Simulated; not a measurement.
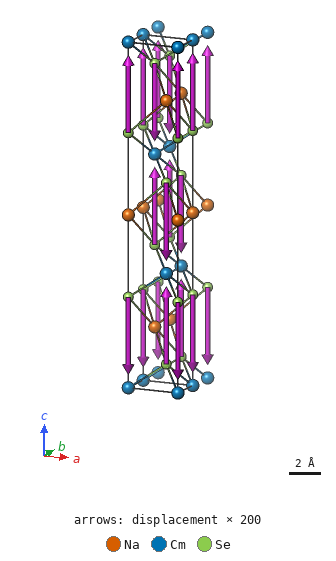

A relaxation of solid NaCmSe2 (built on the NaFeO2 type) (coarse preliminary run). The starting structure is drawn; purple arrows show the displacements, magnified 200 times.

The picture is a ball-and-stick view of the conventional cell (3 times the calculation's cell), repeated 1 × 2 × 1 with one cell outlined, seen slightly off an axis. Lengths and directions refer to the drawn axes.

Case: volume 31.105 Å^3/atom.

Theory: DFT PBE, scalar-relativistic, plane waves, PAW.

The input:
```yaml
crystal:
  lattice:
    - [2.1859222848, 1.2620428196, 7.5168007028]
    - [-2.1859222848, 1.2620428196, 7.5168007028]
    - [0.0, -2.524085639, 7.5168007028]
  atoms:
    - { symbol: Na, position: [0.5, 0.5, 0.5] }
    - { symbol: Cm, position: [0.0, 0.0, 0.0], spin: 7.4 }
    - { symbol: Se, position: [0.2624918912, 0.2624918912, 0.2624918912] }
    - { symbol: Se, position: [0.7375081088, 0.7375081088, 0.7375081088] }
basis:
  ecutwfc: 420
  ecutrho_ratio: 4
kpoints:
  mp_grid: { grid: [6, 6, 6] }
hamiltonian:
  xc: pbe
scf:
  occupations: { method: gaussian, width: 0.05 }
output:
  forces: true
  stress: true
  eigenvalues: true
  populations: true
magnetization:
  spin_polarized: true
relax:
  f_tol: 0.01
  max_steps: 40
  cell: { stress_tol: 0.1, fix: [volume] }
```

### Which element moves most?

Selenium: up to 0.026 Å, against 0.000 Å for sodium.

### What happened in the run?

The largest moves relative to the cell, 0.026 Å, are those of Se3 and Se4. Se4 goes along +c. Na and Cm stay in place. The drawn cell changes at constant volume: a = b 4.372 → 4.376 Å (+0.1 %), c 22.550 → 22.510 Å (−0.2 %). Near-neighbour distances that change, for instance: Na1–Se3 3.323 → 3.305 Å, Cm2–Se3 2.987 → 3.001 Å. The space group stays R-3m (No. 166). Over 2 accepted moves (3 points after the start) the energy falls by 3.5 meV per cell of the calculation. The largest force component goes from 0.14 to 0.00083 eV/Å. Pressure: −3.13 GPa at the start and −3.47 GPa at the end. The SCF was repeated once at an unchanged geometry on a basis and grid sized afresh for the cell, which shifted the energy by less than 0.05 meV per cell of the calculation at most. The run may lie on a higher electronic state than the lowest, so the end point isn't shown to be the ground-state structure. The run took about 110 core-seconds on a shared host.
